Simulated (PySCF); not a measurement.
# C4H9NOSi (SMILES C=N[C@H]1CC[SiH2]O1): what the fields show

```xyz
16

C     1.9179    0.8655    0.8489
N     1.4772   -0.3125    0.7332
C     0.5401   -0.6269   -0.3116
C    -0.7310   -1.2352    0.3083
C    -1.6418   -0.0799    0.7485
Si   -1.3104    1.1526   -0.6390
O     0.1584    0.4679   -1.1206
H     1.6302    1.6874    0.1701
H     2.6318    1.0900    1.6541
H     1.0413   -1.3674   -0.9588
H    -1.2365   -1.8366   -0.4644
H    -0.4575   -1.9082    1.1336
H    -1.3116    0.3391    1.7128
H    -2.6909   -0.3886    0.8594
H    -2.2898    1.1104   -1.7648
H    -1.1247    2.5722   -0.2153
```

Geometry: PBE0-D3(BJ)/def2-SVP.

All numbers below come from PBE0/pcSseg-1, SCF density, gas phase, non-relativistic (PySCF 2.14.0).

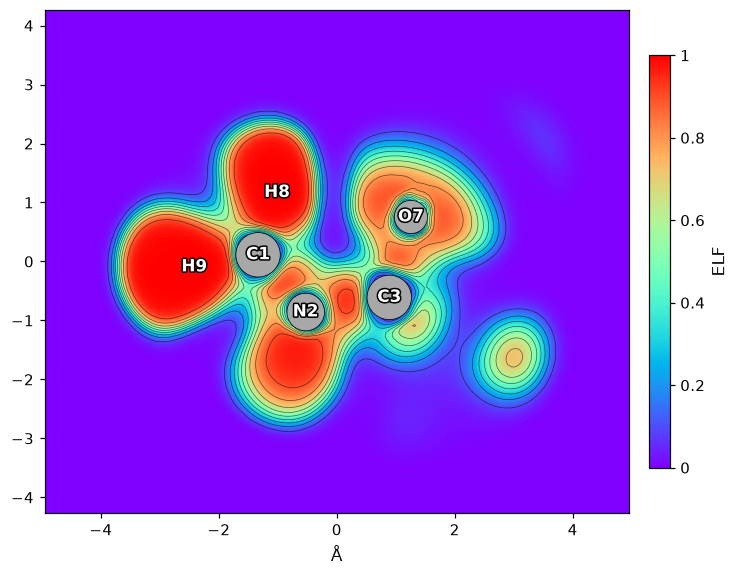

Figure 1. ELF on the plane of atoms H8, C1 and H9. Grey discs cover the atomic cores.

Question: Interpret the plot.

Answer: Atoms in the plane: C, N, O and H.
C–N (1.26 Å): the ELF peaks at about 0.90 between the atoms (a multiple bond).
C–O (1.41 Å): the ELF peaks at about 0.85 between the atoms; a polar covalent bond.
C–H (1.10 Å): the ELF climbs to about 1 towards the hydrogen, as it does in any bond to H: an ordinary covalent bond to hydrogen.
C–N (1.44 Å): the ELF peaks at about 0.95 between the atoms; a shared electron pair.
The ELF also peaks beside N2 and O7, away from the bonds: lone-pair regions.

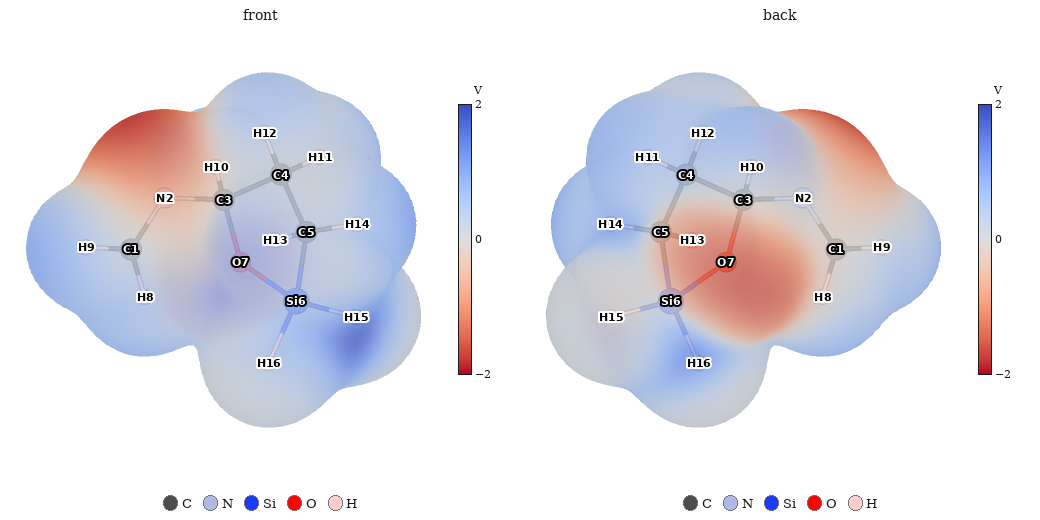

Figure 2. The molecular electrostatic potential painted on the density surface at 0.002 e/bohr³, seen from the front and from behind; the colour scale runs from red (negative) to blue (positive).

Question: Where is the surface potential most negative and most positive?

Answer: The most negative region (about −1.7 V) lies over N2, the most positive (about +1.5 V) over Si6. N2 is a likely acceptor of a hydrogen bond.

Question: How polar is the molecule by this calculation?

Answer: Its dipole moment is 1.38 D.

Cost: the PBE0/pcSseg-1 NMR shielding run behind this (16 atoms in its input) took 85 s on one thread of Intel Xeon at 2.5 GHz, with a peak memory of 0.82 GiB. The host was shared, so the time is rough.
